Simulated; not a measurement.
## Quasiparticle gap of BP (honeycomb monolayer)

How far does one-shot GW move the PBE gap of BP (honeycomb monolayer)?

Main program and level: unnamed code; PBE, then G0W0 on it, plane waves, PAW.

### Step 1. Set-up

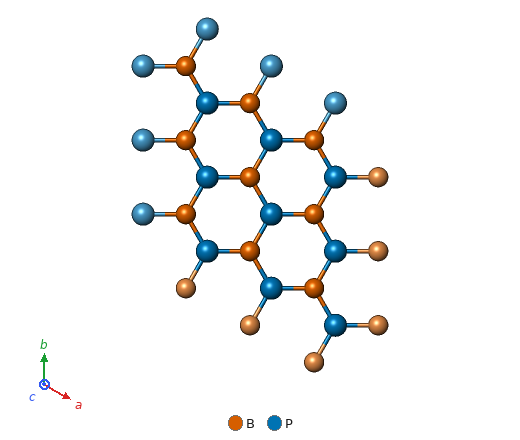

Start, viewed from above; boron orange, phosphorus blue. 3×3×1 cells are drawn. Some periodic images of atoms are drawn too.

The cell holds 2 atoms: 1 B and 1 P. Cell: a = 3.206 Å, b = 3.206 Å, c = 23.200 Å, α = 90.0°, β = 90.0°, γ = 120.0°. Vacuum lies along c.

The structure was relaxed with PBE-D3(BJ). The runs that relaxed it are not among those shown. The Coulomb interaction is cut off across the vacuum.

### Step 2. Bands along the symmetry lines

Levels along a band path and on the mesh show where this functional puts the band edges.

This step: DFT, PBE, plane waves, PAW; PAW set soft_1.

File input.yaml:

```yaml
crystal:
  lattice:
    - [3.2058429119, 0.0, 0.0]
    - [-1.602921456, 2.7763414023, 0.0]
    - [0.0, 0.0, 23.2]
  atoms:
    - { symbol: B, position: [0.3333333333, 0.6666666667, 0.5] }
    - { symbol: P, position: [0.6666666667, 0.3333333333, 0.5] }
  periodic: [true, true, false]
kpoints:
  mp_grid: { grid: [9, 9, 1] }
  band_path:
    path:
      - [0, 0, 0]
      - [0.5, 0, 0]
      - [0.3333333333333, 0.3333333333333, 0]
      - [0, 0, 0]
    npoints: 10
hamiltonian:
  xc: pbe
  pseudopotentials: { kind: paw, paw: { folder: soft_1 } }
scf:
  occupations: { method: fermi_dirac, width: 0.02 }
  n_extra_bands: 4
output:
  eigenvalues: true
  write_density: true
  write_potential: true
  elf: true
  volumetric_format: npy
```

Started as:

```console
dft run input.yaml --threads 8 --pin off --max-ram 17510MiB --backend cpu --events-out ev --progress --plain --runs-dir out
```

Numbers of over 12 decimals in the logs are rounded to 6 here.

Log:

```text
scf.n_extra_bands = 4 over 4 filled bands (N_el = 8.0): the run solves 8 bands
Engine: dft, aarch64-unknown-linux-gnu
Pseudopotentials: kind: paw
Pseudopotential: B, paw, valence charge 3, recommended cutoff 420 eV (normal), soft_1/B.paw
Pseudopotential: P, paw, valence charge 5, recommended cutoff 420 eV (normal), soft_1/P.paw
Functional definition: PBE
  parameter kappa = 0.804
  parameter beta = 0.066725
  exchange = pbe_x(kappa = kappa, mu = beta*pi^2/3)
  correlation = pbe_c(beta = beta)
Crystal: 2 atoms, lattice volume = 206.492 Å³
Basis set: ecut = 420 eV, 4085 PW (Γ)
Bands: 8, of which v1, the nominal top of the filled ones, is band 4 counted from 1 (3 counted from 0)
Symmetry: 12 space group operations
Space group: P-6m2 (ITA 187), of the structure as read, at distance tolerance 5.9e-5 Å
k-points: 12 of 81 (time reversal used)
Non-local potential: B, projectors of the file, l = 0: 2, l = 1: 2, l = 2: 1
Non-local potential: P, projectors of the file, l = 0: 2, l = 1: 2, l = 2: 1
PAW form: soft (Blöchl's): semilocal exchange-correlation on the pseudo side does not see the compensation charge
PAW one-centre angular grid: B, 110 points (default); XC on 64 Gauss nodes
PAW one-centre angular grid: P, 110 points (default); XC on 64 Gauss nodes
Initial density: superposition of atomic densities (neutral atoms: chi_scale 0, normalization atom)
Initial wavefunctions: pseudopotential atomic-orbital guess
Functional: x = pbe(κ = 0.804, μ = 0.219515), c = pbe(β = 0.066725)
SCF iter   1: F=—  HF=-912.512638 eV  |F-HF|=—  |Δ(HF+E_count)|=         —  Δρ=3.14e-2  dr2=2.49e0  ethr=3.10e-3  ⟨swp⟩=11.9  Hψ=1359  notcnv=0
preconditioner: auto → LDOS  [metal: Δε(μ)=0.018 eV  Ē_g=12.016 eV  σ=0.020 eV  W_gap=0.22  n_scr=10 (ndim 8)  ℏωp=7.3 eV  f_vac=0.766  D(μ)=1.17/eV (n_scr^D=6)  β→1.0]
SCF iter   2: F=—  HF=-911.632533 eV  |F-HF|=—  |Δ(HF+E_count)|=   8.80e-1  Δρ=9.55e-3  dr2=1.13e-1  ethr=3.10e-3  ⟨swp⟩=4.8  Hψ=390  notcnv=0
preconditioner: auto → none  [insulator: Δε(μ)=1.064 eV  Ē_g=11.236 eV  σ=0.020 eV  W_gap=1.00  n_scr=10 (ndim 8)  ℏωp=7.3 eV  f_vac=0.779  D(μ)=0.00/eV (n_scr^D=0)  ε∞_Penn≈1.4  β→0.5]
SCF iter   3: F=—  HF=-911.676194 eV  |F-HF|=—  |Δ(HF+E_count)|=   4.37e-2  Δρ=2.07e-3  dr2=4.49e-3  ethr=1.41e-3  ⟨swp⟩=3.5  Hψ=276  notcnv=0
SCF iter   4: F=—  HF=-911.684174 eV  |F-HF|=—  |Δ(HF+E_count)|=   7.98e-3  Δρ=6.52e-4  dr2=1.24e-3  ethr=5.61e-5  ⟨swp⟩=4.9  Hψ=294  notcnv=0
SCF iter   5: F=—  HF=-911.683894 eV  |F-HF|=—  |Δ(HF+E_count)|=   2.79e-4  Δρ=9.54e-5  dr2=8.64e-6  ethr=1.55e-5  ⟨swp⟩=2.9  Hψ=195  notcnv=0
SCF iter   6: F=—  HF=-911.683902 eV  |F-HF|=—  |Δ(HF+E_count)|=   7.95e-6  Δρ=1.37e-5  dr2=3.84e-7  ethr=1.08e-7  ⟨swp⟩=3.6  Hψ=224  notcnv=0
SCF iter   7: F=-911.683903 eV  HF=-911.683902 eV  |F-HF|=8.19e-8  |Δ(HF+E_count)|=   2.89e-8  Δρ=1.18e-6  dr2=1.44e-9  ethr=1.25e-9  ⟨swp⟩=7.7  Hψ=634  notcnv=0
SCF 1 converged in 7 iterations: F = -911.683903 eV  dr2 = 1.44e-9
  greatest PAW one-centre occupation: 0.768 electrons in one spin orbital (limit 2), on the P atom at site 1 (counted from 0), in its partial waves of l = 0
NSCF: frozen V_eff on 31 k-points
WARN: The output density's exchange-correlation potential varies sharply where the density is thin. Do not read a vacuum level from v_tot or v_xc, or from such a field of the output density. On a cell that repeats whose density bears no net charge and no dipole along the vacuum's axis use v_es (v_loc + v_h of the components); under efield.dipole_correction with no amplitude use v_es + v_field, which holds any externa [...]
SCF converged after 7 iterations
Free energy (F): -911.683903 eV
Harris-Foulkes:  -911.683902 eV  (|F-HF|=8.19e-8)
Internal energy: -911.683903 eV  (E = F + TS)
E sigma→0 (E₀):  -911.683903 eV
Fermi energy:    -4.665987 eV
--- Per-component energies (eV) ---
  E_band       = -89.140784
  E_kinetic    = 117.714186
  E_local      = -3440.666924  (includes V_loc(G=0)·N_el)
  E_nonlocal   = 40.725485
  E_hartree    = 1650.991696
  E_xc         = -105.063476
  E_vxc        = -98.590313  (∫ρ·V_xc dr)
  E_paw        = -636.409759  (= ΣΔE_a)
  E_vpaw       = -10.306612  (= ΣTr[D̂ρ^β])
  E_aug_tail   = 0.000005  (compensation charges beyond the density's cutoff)
  E_ewald      = 1461.024884
  E_smearing   = -0.000000  (= −TS)
  E_closure    = 0.000000  (closes the sum)
  Σ components = -911.683903   (vs F -911.683903, Δ=0.00e0)
--- Band table (eV; the first three rows and the last of 12) ---
  k-point 0: bands = ["-18.8277", "-9.2786", "-6.7697", "-6.7697", "-1.3624 (-1.3625°)", "-0.4422", "-0.4422", "-0.2351"]
  k-point 1: bands = ["-18.6396", "-9.0743", "-7.6747", "-7.1153", "-1.1635 (-1.1636°)", "-0.7317 (-0.7318°)", "0.0005", "0.3033"]
  k-point 2: bands = ["-18.0854", "-9.5720", "-8.4707", "-7.8004", "-1.4136", "-0.3940 (-0.3941°)", "0.5316", "0.7580"]
  k-point 11: bands = ["-15.3785", "-13.0375", "-11.4042", "-5.1085", "-4.2235", "1.2650", "2.1894", "3.3531"]
  ° read free of the cell's end (the report's vacuum.weakly_bound_levels)
```

Wall time 1.1 s (8 threads of Arm Neoverse V1, shared host); peak memory 0.48 GiB; 7.2 s of CPU time.

The column dr2 measures how far the density is from self-consistency, as an energy; F and HF (Harris–Foulkes) agree once it is small.

This step gave:

* filled bands: 4
* gap: 0.8850 eV
* valence top at: K
* conduction bottom at: K
* least direct gap: 0.8850 eV
* cell height: 23.2 Å
* thickness between outer atoms: 0 Å
* ionisation potential (top face): 5.108 eV
* electron affinity (top face): 4.223 eV

Over mesh and path the gap is 0.885 eV, direct, at k = (0.333, 0.333, 0.000). The program's warnings for this run: xc potential rough in thin density.

The electronic bands at the labelled points (eV, zero at the top of the highest nominally filled band; v1 is the highest filled band, c1 the lowest empty one):

```
point      v4     v3     v2     v1    c1    c2    c3    c4
    Γ  -13.72  -4.17  -1.66  -1.66  3.75  4.67  4.67  4.87
    M  -10.91  -8.35  -3.66  -1.06  1.46  2.86  7.84  8.79
    K  -10.27  -7.93  -6.30   0.00  0.89  6.37  7.30  8.46
    Γ  -13.72  -4.17  -1.66  -1.66  3.75  4.67  4.67  4.87
```

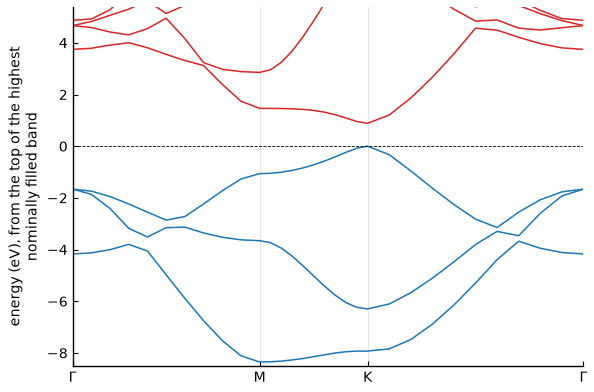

Electronic bands along the path; lines of filled and empty bands in two colours.

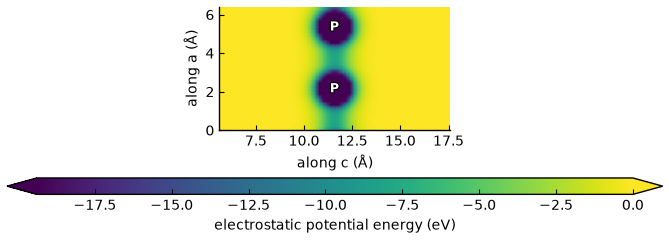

Electrostatic potential energy in the ca plane at fractional y = 0.333, with atoms of P within 0.2 Å of it. With pseudopotentials it is smooth inside the atoms' cores, unlike the true potential. The far vacuum is left out of the map.

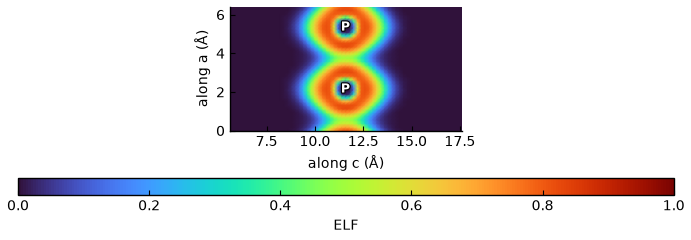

ELF in the ca plane at fractional y = 0.333, with atoms of P within 0.2 Å of it. It is the smooth field of the valence electrons, not physical close to the nuclei. The far vacuum is left out of the map.

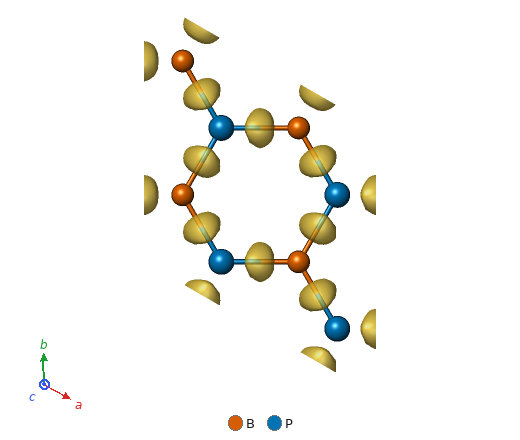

Surface of ELF = 0.85. 2×2×1 cells are drawn.

### Step 3. G0W0 on the 6×6×1 mesh

G0W0 replaces the xc potential by a self-energy built once from the orbitals of the start. Levels are corrected in the window of bands that the input names, at points of the mesh.

This step: G0W0 on PBE, plane waves, PAW; PAW set soft_1.

input.yaml, the sections that differ from step 2:

```yaml
kpoints:
  mp_grid: { grid: [6, 6, 1] }
scf:
  occupations: { method: fixed }
  convergence: { dr2_threshold: 1.0e-10 }
gw:
  n_empty_bands: 245
  ecut_chi: 65.0
  qp_bands: [v2, c2]
  qp_kpoints: band_edges
  screening: { model: contour_deformation }
# crystal, hamiltonian: as in step 2
# output: removed
```

Log:

```text
[...]
Crystal: 2 atoms, lattice volume = 206.492 Å³
Basis set: ecut = 420 eV, 4085 PW (Γ)
Bands: 8, of which v1, the nominal top of the filled ones, is band 4 counted from 1 (3 counted from 0)
[... 1 set-up line as in the run before ...]
[...]
k-points: 7 of 36 (time reversal used)
[...]
SCF iter   1: F=—  HF=-912.486080 eV  |F-HF|=—  |Δ(HF+E_count)|=         —  Δρ=3.09e-2  dr2=2.37e0  ethr=3.10e-3  ⟨swp⟩=7.6  Hψ=518  notcnv=0  defer=13
[...]
SCF iter   9: F=-911.673840 eV  HF=-911.673840 eV  |F-HF|=9.66e-12  |Δ(HF+E_count)|=  1.47e-10  Δρ=1.08e-7  dr2=2.16e-11  ethr=1.25e-12  ⟨swp⟩=12.1  Hψ=478  notcnv=0
SCF 1 converged in 9 iterations: F = -911.673840 eV  dr2 = 2.16e-11
[...]
NSCF: frozen V_eff on 7 k-points
G₀W₀ screening: q 1/7
[... further progress lines ...]
SCF converged after 9 iterations
Free energy (F): -911.673840 eV
[...]
Internal energy: -911.673840 eV  (E = F + TS)
E sigma→0 (E₀):  -911.673840 eV
Fermi energy:    -5.101863 eV
[...]
--- Band table (eV; the first three rows and the last of 7) ---
[...]
° read free of the cell's end (the report's vacuum.weakly_bound_levels)
--- G₀W₀: contour deformation, 7 samples at zero and on the imaginary axis and 2 off it, 36 q-points, 245 empty bands' worth ---
  eigenvalues of the whole cell's RPA ε∞ on this k-mesh (on a slab, of 1 + 4πα/V) = 1.1059, 7.5281, 7.5281; static W/v taken at q = 0 is 0.379199
  bands read: the sum over 249 bands ends inside a degenerate multiplet in 1 slot, whose members it reads at an even weight; the widest, k=0: bands 249 to 250 (counted from 1) at 1/2 each
  gw.qp_kpoints: band_edges: 5 of 7 stored k-points solved, in 1 pass; an edge of the gap read off the rows below is read off those points alone
    valence top: of the k-points left out ik 5 came nearest to being solved in a further pass, in band 4 (counted from 1, as in the quasiparticle table): it holds the edge there only if its correction is more favourable than any solved in that band by at least 1.245 eV; those differ by 0.056 eV
    conduction bottom: of the k-points left out ik 5 came nearest to being solved in a further pass, in band 5 (counted from 1, as in the quasiparticle table): it holds the edge there only if its correction is more favourable than any solved in that band by at least 0.856 eV; those differ by 0.524 eV
  `?` marks the rows in doubt; gw_qp.tsv's column doubts and the gw_qp event give each row's grounds
    ik  band        ε_KS         Σx   Σc(E_QP)       V_xc       Z   E_QP_lin       E_QP  E_QP is
     0     3     -6.7717   -17.7791     2.4234   -15.1572  0.6150    -6.9758    -6.9702  root
     0     4     -6.7717   -17.7791     2.4234   -15.1572  0.6150    -6.9758    -6.9702  root
     0     5     -1.3628    -1.6738    -2.5560    -4.2261  0.6976    -1.3665    -1.3665  root
     0     6     -0.4420    -7.7302    -4.9183   -13.2356  0.6064     0.2218     0.1451  root
     1     3     -8.5719   -18.1922     3.0888   -14.8831  0.5769    -8.8006    -8.7922  root ?
     1     4     -7.4507   -17.7598     2.6253   -14.9123  0.6070    -7.6804    -7.6729  root
     1     5     -1.1488    -6.7039    -4.4096   -11.6018  0.6216    -0.6146    -0.6606  root
     1     6     -0.7523    -2.4902    -2.8434    -5.4197  0.6838    -0.6653    -0.6662  root
     2     3     -8.3982   -17.9552     3.0036   -14.6998  0.5910    -8.6592    -8.6500  root ?
     2     4     -7.5109   -14.0224     2.3480   -11.4295  0.5504    -7.7676    -7.7558  root ?
     2     5     -1.9282    -7.7153    -4.5240   -12.7592  0.6206    -1.3560    -1.4084  root
     2     6     -1.5726    -6.7955    -4.6316   -11.7021  0.5428    -1.2890    -1.2976  root ?
     3     3     -8.7671   -18.0622     3.1576   -14.6404  0.5895    -9.0423    -9.0313  root ?
     3     4     -6.1684   -13.6955     1.4351   -12.0255  0.5978    -6.4119    -6.4032  root ?
     3     5     -3.6460    -7.1448    -3.4689   -10.8957  0.6202    -3.3520    -3.3639  root
     3     6     -2.2532    -7.7572    -4.4442   -12.7083  0.6176    -1.7027    -1.7464  root
     6     3    -11.4055   -17.5920     4.1318   -13.2488  0.5075   -11.6273   -11.6168  root ?
     6     4     -5.1019   -13.7057     0.7772   -12.7398  0.6158    -5.2953    -5.2906  root
     6     5     -4.2294    -7.4957    -3.2317   -11.0244  0.6180    -3.9192    -3.9323  root
     6     6      1.2648    -3.4221    -4.1925    -7.7821  0.6757     1.4344     1.4322  root
```

The job ended after 18 s (8 threads; peak memory 2.2 GiB; 2.3 min of CPU time).

This step gave:

- bands summed: 249
- plane waves in the screening matrix: 235
- q-points in the mesh: 36
- G0W0 gap over the corrected points: 1.358 eV
- k of the valence top: 0.3333, 0.3333, 0
- k of the conduction bottom: 0.3333, 0.3333, 0
- starting gap on the mesh: 0.8725 eV
- Z at the valence top: 0.6158
- Z at the conduction bottom: 0.6180
- least direct G0W0 gap over the corrected points: 1.358 eV

Over 5 of 7 irreducible mesh points the G0W0 gap is 1.358 eV, direct, at k = (0.333, 0.333, 0.000). The PBE gap of this run on the mesh is 0.873 eV. The two states that bound the G0W0 gap lie that far apart at the start, so the correction of the gap is 1.358 − 0.873 = +0.485 eV. The start of this run differs from the step before in mesh (9×9×1 and 6×6×1). The program marks 7 of the 20 corrected levels as in doubt (Z under floor), neither edge state among them.

Labels follow the order of the start: v1 is the top filled band, c1 the lowest empty one; levels that stay degenerate share a row, the window can cut a multiplet, doubted levels are not marked in this list, bands outside the window were not corrected, and the list may be a part of the corrected levels. Levels before and after the correction, in eV, zero at the valence-band top of each column:

```
           conduction bottom  valence top
Kohn-Sham               0.87         0.00
     G0W0               1.36         0.00
```

```
                        level  occupation  energy (eV)
Kohn-Sham  (0.333 0.333 0) v2           2       -6.304
Kohn-Sham  (0.333 0.333 0) v1           2        0.000
Kohn-Sham  (0.333 0.333 0) c1           0        0.873
Kohn-Sham  (0.333 0.333 0) c2           0        6.367
     G0W0  (0.333 0.333 0) v2           2       -6.326
     G0W0  (0.333 0.333 0) v1           2        0.000
     G0W0  (0.333 0.333 0) c1           0        1.358
     G0W0  (0.333 0.333 0) c2           0        6.723
```

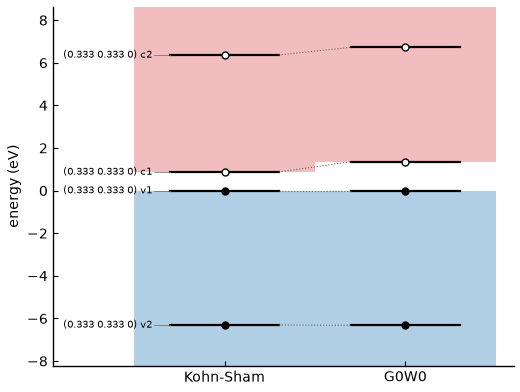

Levels before and after the correction. Shaded: valence and conduction bands. Filled marks are occupied levels, open marks empty ones.

The parts of the quasiparticle energy for the two states that bound the G0W0 gap, in eV on the run's own scale (QP = start + Σx + Σc − Vxc, with Σc at the quasiparticle energy):

```
             edge                      k  band   start       Σx      Σc      Vxc      Z      QP
      valence top  (0.333, 0.333, 0.000)     4  −5.102  −13.706   0.777  −12.740  0.616  −5.291
conduction bottom  (0.333, 0.333, 0.000)     5  −4.229   −7.496  −3.232  −11.024  0.618  −3.932
```

### Step 4. Side by side

Each gap is the least one over the points named; times are wall times on shared hosts, not benchmarks. A G0W0 time includes the run's own self-consistent start. Rows marked * are further runs, not shown as steps, whose inputs differ from the G0W0 step on the same start in the columns given; solver thresholds can differ too.

```
    level   mesh       files, cutoff  bands summed, screening                          points  gap (eV)            valence top      conduction bottom  least direct gap (eV)   time
      PBE  9×9×1  soft_1 PAW, 420 eV                        -                   mesh and path     0.885  (0.333, 0.333, 0.000)  (0.333, 0.333, 0.000)                  0.885  1.1 s
G0W0@PBE*  6×6×1  soft_1 PAW, 420 eV               105, 36 eV  5 of 7 irreducible mesh points     1.352  (0.333, 0.333, 0.000)  (0.333, 0.333, 0.000)                  1.352  4.9 s
 G0W0@PBE  6×6×1  soft_1 PAW, 420 eV               249, 65 eV  5 of 7 irreducible mesh points     1.358  (0.333, 0.333, 0.000)  (0.333, 0.333, 0.000)                  1.358   18 s
```

### Step 5. Outcome

```json
{
 "PBE gap over mesh and path": "0.885 eV, direct, at k = (0.333, 0.333, 0.000)",
 "G0W0@PBE gap over 5 of 7 irreducible mesh points": "1.358 eV, direct, at k = (0.333, 0.333, 0.000)",
 "GW settings": "6×6×1 mesh, 245 empty bands, screening to 65 eV, PAW set soft_1 files",
 "known limits": "finite bands, screening cutoff and k mesh; no spin-orbit coupling in G0W0; screening cutoff under 40 eV in some runs"
}
```

**Reading.** Over 5 of 7 irreducible mesh points the G0W0 gap is 1.358 eV, direct, at k = (0.333, 0.333, 0.000). The PBE gap of this run on the mesh is 0.873 eV. The two states that bound the G0W0 gap lie that far apart at the start, so the correction of the gap is 1.358 − 0.873 = +0.485 eV. The valence state moves by −5.291 − (−5.102) = −0.189 eV and the conduction state by −3.932 − (−4.229) = +0.297 eV, on the run's own scale; with 105 bands the edge states move by +0.033 and +0.512 eV, so the split between the edges depends on the bands and cutoff. Both edges that PBE shows over mesh and path lie at k points where levels were corrected. Levels at other points were not corrected, so a lower G0W0 gap elsewhere in the zone is not ruled out. From 105 bands and 36 eV to 249 bands and 65 eV the gap moves by 1.358 − 1.352 = +0.006 eV; bands and screening cutoff rise together, so their parts are not told apart. Two runs can't test a law of convergence, so the limit is not known. For the G0W0 step: the program marks 7 of the 20 corrected levels as in doubt (Z under floor), neither edge state among them. The G0W0 runs are scalar-relativistic. No pair of G0W0 runs that differ in the mesh alone is shown (6×6×1 is a supercell whose nearest images lie 19 Å apart), so the error from the mesh is not known here. G0W0 is shown with one set of atomic data (soft_1 PAW), so the error from the files is not known here. A screening cutoff under 40 eV is crude: G0W0@PBE with 105 bands at 36 eV.

[Paths, hosts, dates, memory and timing lines, banners, echoed tables and standing remarks are left out of the program output.]

[Logs are printed without paths, hosts, clocks, repeated set-up lines and the standing remarks that a program may print on its own settings, such as how far it seeks lower states.]

[Runs of the session that timed out or met a known fault of the program may be left out.]

[Cells called generated may have been cut or substituted from an entry of the Crystallography Open Database or the Materials Project.]

[Hosts, paths, dates, database ids (printed as entryN), source tags and the programs' standing remarks are cut or masked in the printed files.]
